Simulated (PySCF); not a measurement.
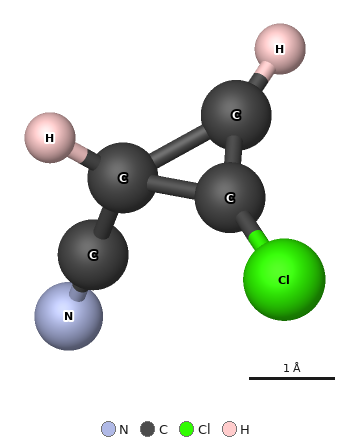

**Figure 1.** The input geometry (ball-and-stick view, seen at a tilt). Bond lengths as drawn: C–C 1.30 to 1.53 Å, C–Cl 1.67 Å, C–H 1.06 to 1.09 Å and C–N 1.15 Å.

**NMR shielding calculation of C4H2ClN**

C4H2ClN, computed with GIAO PBE0/pcSseg-1 NMR shielding, non-relativistic, gas phase (PySCF 2.14.0).

The geometry comes from this level: GFN2-xTB. Figures and captions count atoms from 1; the log counts them from 0 in places.

### The program's output
```
coarse grid: 8272 points
cycle   1  E = -667.9351838071  dE =  1.136e+00  |g| = 4.367e-01  |ddm| = 2.919e+00
cycle   2  E = -667.7842280929  dE =  1.510e-01  |g| = 9.355e-01  |ddm| = 1.190e+00
cycle   3  E = -667.9828264627  dE = -1.986e-01  |g| = 7.672e-02  |ddm| = 7.952e-01
cycle   4  E = -667.9837716730  dE = -9.452e-04  |g| = 4.445e-02  |ddm| = 9.764e-02
cycle   5  E = -667.9841574556  dE = -3.858e-04  |g| = 1.860e-02  |ddm| = 4.984e-02
cycle   6  E = -667.9842408441  dE = -8.339e-05  |g| = 3.439e-03  |ddm| = 1.770e-02
cycle   7  E = -667.9842433879  dE = -2.544e-06  |g| = 1.065e-03  |ddm| = 4.383e-03
final grid: 78320 points
cycle   8  E = -668.0189447053  dE = -2.212e-05  |g| = 4.909e-03  |ddm| = 2.880e-02
cycle   9  E = -668.0189435825  dE =  1.123e-06  |g| = 5.187e-03  |ddm| = 1.037e-02
cycle  10  E = -668.0189499770  dE = -6.395e-06  |g| = 1.062e-03  |ddm| = 5.530e-03
cycle  11  E = -668.0189501844  dE = -2.073e-07  |g| = 3.558e-04  |ddm| = 1.047e-03
cycle  12  E = -668.0189502136  dE = -2.922e-08  |g| = 8.013e-05  |ddm| = 3.847e-04
cycle  13  E = -668.0189502152  dE = -1.614e-09  |g| = 1.735e-05  |ddm| = 1.028e-04
cycle  14  E = -668.0189502153  dE = -6.889e-11  |g| = 6.883e-06  |ddm| = 2.563e-05
```

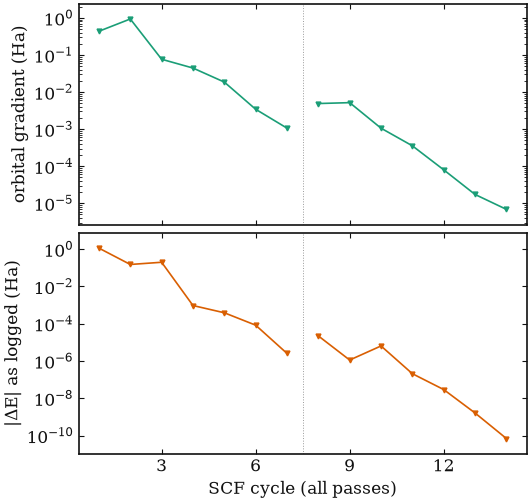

**Figure 2.** Convergence of the self-consistent field: orbital gradient and size of the energy change against the SCF cycle. The dotted line marks the change from a coarse to the final integration grid. The first 7 cycles use a coarse grid, the final grid takes over at cycle 8, and the field converges after 14 cycles in all.

```
converged SCF energy = -668.0189502153

GIAO shielding tensors (ppm)
atom      isotropic    diamagn.    paramagn.     s11        s22        s33       span
  0 N      -23.450     339.274    -362.724   -196.216   -190.513    316.379    512.595
  1 C       61.151     258.606    -197.455    -53.750    -52.712    289.916    343.665
  2 C      175.228     244.071     -68.844    138.825    149.827    237.031     98.207
  3 C       82.205     251.064    -168.859    -45.773    123.413    168.975    214.748
  4 C       56.870     252.812    -195.943    -79.662    121.586    128.686    208.348
  5 Cl     767.814    1145.923    -378.109    506.832    875.286    921.324    414.493
  6 H       29.527      27.424       2.103     23.021     27.700     37.859     14.838
  7 H       25.213      30.928      -5.716     21.620     24.360     29.658      8.038
```

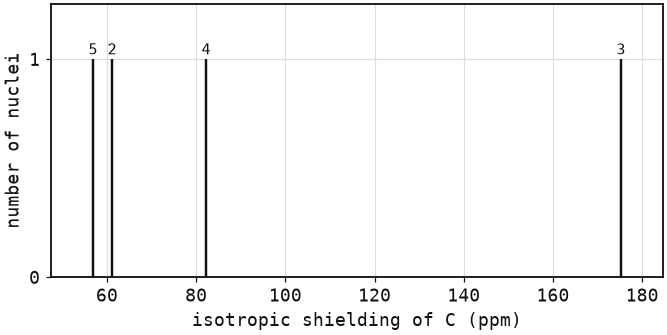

**Figure 3.** Isotropic shieldings of the carbon nuclei in this fixed geometry, labelled by atom number; shielding grows to the right, so chemical shift grows to the left. The least shielded is C5 (56.9 ppm), the most shielded C3 (175.2 ppm).

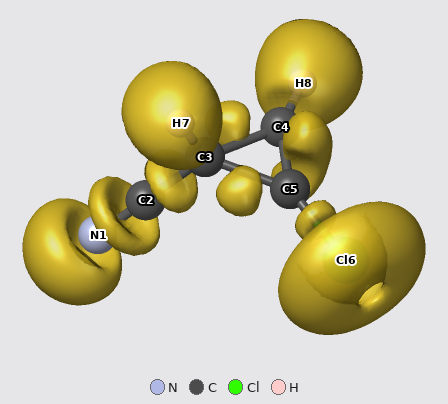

**Figure 4.** Isosurface of the ELF at 0.8 (yellow), seen at a tilt. Core shells and regions of very low density are left out. Values along the shortest contacts: C–N (1.15 Å): the ELF peaks at about 0.85 between the atoms; a double or triple bond. C–C (1.30 Å): the ELF peaks at about 0.85 between the atoms (a double or triple bond).

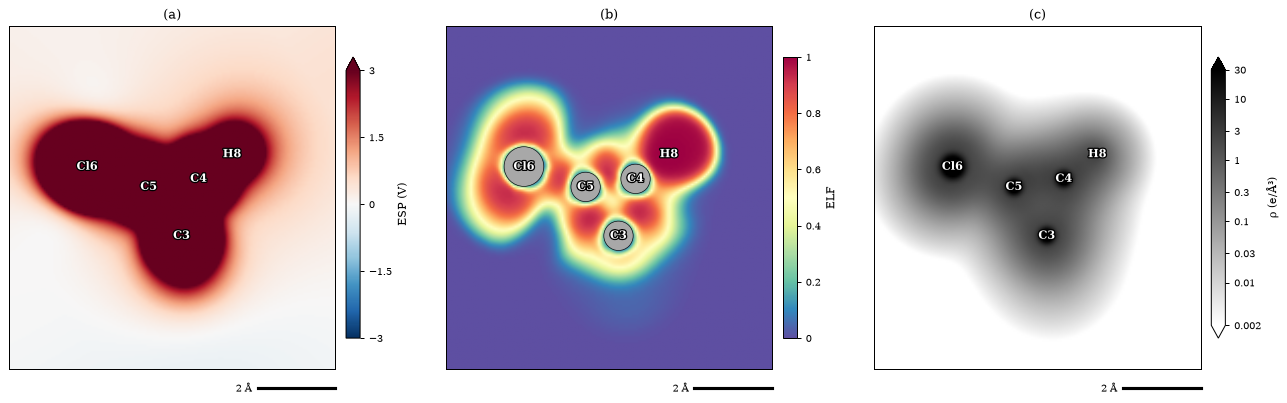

**Figure 5.** (a) molecular electrostatic potential; (b) electron localisation function; (c) electron density on the plane of atoms C4, C5 and Cl6. Grey discs, where drawn, cover atomic cores. The section cuts through C, Cl and H sites. C–Cl (1.67 Å): ρ is about 1.6 e/Å³ halfway; the ELF peaks at about 0.90 between the atoms (a shared electron pair). The potential has no marked negative region in this plane.

The run was set up as follows.

### Input file
```
{"job": {"kind": "nmr", "xc": "PBE0", "basis": "pcSseg-1"}, "charge": 0, "multiplicity": 1}
N     -2.358867    -0.715858    -0.977337
C     -1.441821    -0.470813    -0.336962
C     -0.306027    -0.165024     0.466179
C      0.576035     1.026099     0.102720
C      1.070183    -0.144626    -0.161358
Cl     2.271428    -1.149699    -0.734256
H     -0.420677    -0.456311     1.508087
H      0.618804     2.085645     0.108361
```

The first line tells a small driver script what to run in PySCF; the rest is the geometry in Å.

Launch command:
```bash
OMP_NUM_THREADS=1 python <driver script> task.json out
```

### Results in brief

```tsv
quantity	value
outcome	converged
total energy	−668.018950 hartree
HOMO	−8.32 eV
LUMO	−0.99 eV
dipole moment	4.04 D
isotropic shielding, N	−23.5 ppm
isotropic shielding, C	56.9 to 175.2 ppm
isotropic shielding, Cl	767.8 ppm
isotropic shielding, H	25.2 to 29.5 ppm
hardware	1 CPU thread, shared host
wall time	9.8 s
peak memory	0.52 GiB
```

Hardware used: one thread of Arm Neoverse V2. The machine was shared with other jobs.
